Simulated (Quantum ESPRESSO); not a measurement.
# Gap and tunnelling decay at a withheld lattice constant: AlN, zinc blende or diamond type

How the rows were computed: Quantum ESPRESSO 7.5 (pw.x, pwcond.x with ikind = 0), PBE, GBRV ultrasoft, cubic crystals. κ is the slowest decay along [001] at mid-gap among three points across the current.

| a (Å) | gap on the mesh (eV) | κ (1/Å) |
| --- | --- | --- |
| 4.268 | 3.343 | 0.303 |
| 4.334 | 3.323 | 0.286 |
| 4.466 | 3.276 | 0.251 |
| 4.532 | 3.237 | 0.230 |

**Question.** What are gap and κ at a = 4.400 Å?

**Fit.** A line through the rows at 4.334 and 4.466 Å gives a gap of 3.323 + 0.500 × (3.276 − 3.323) = 3.30 eV and κ = 0.268 1/Å. The two-band model κ = 0.5123 √(m* E_g/4) needs m* = 0.375 at 4.334 Å; with that mass and the new gap, κ = 0.285 1/Å.

What the calculation gave: The gap is 3.301 eV and κ = 0.269 1/Å. The line misses the gap by −0.002 eV and κ by −0.2 %; the two-band estimate misses κ by +5.9 %.

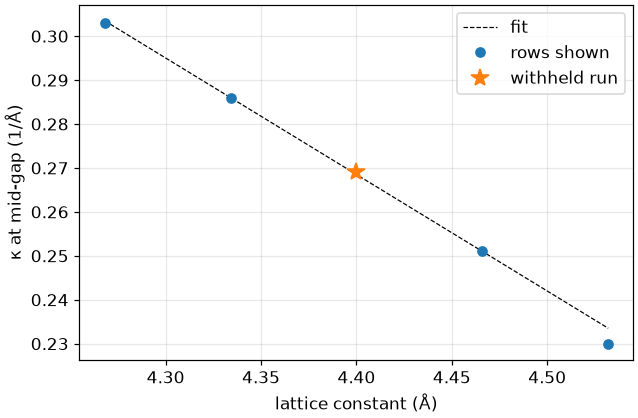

The rows shown, the fit and the withheld run.

Caveats: The structure type is imposed. Local and semilocal gaps and decay constants are too small; no spin-orbit coupling. For an indirect gap m* is a fitting number alone.

Wall times in the study that this comes from, which may hold more runs than are used here (PBE, AlN, 4 atoms), all on 4 MPI ranks of Intel Xeon at 2.70GHz, shared host:

| program | run | k-mesh | cutoff | runs | wall time |
| --- | --- | --- | --- | --- | --- |
| Quantum ESPRESSO's pw.x | SCF | 8×8×6 | 40 Ry | 5 | 4.9 to 8.7 s each |
| Quantum ESPRESSO's pwcond.x | complex bands | – | – | 5 | 48 to 66 s each |

Each time is that of one step. Some steps read the files of earlier runs, which need not all be listed here.
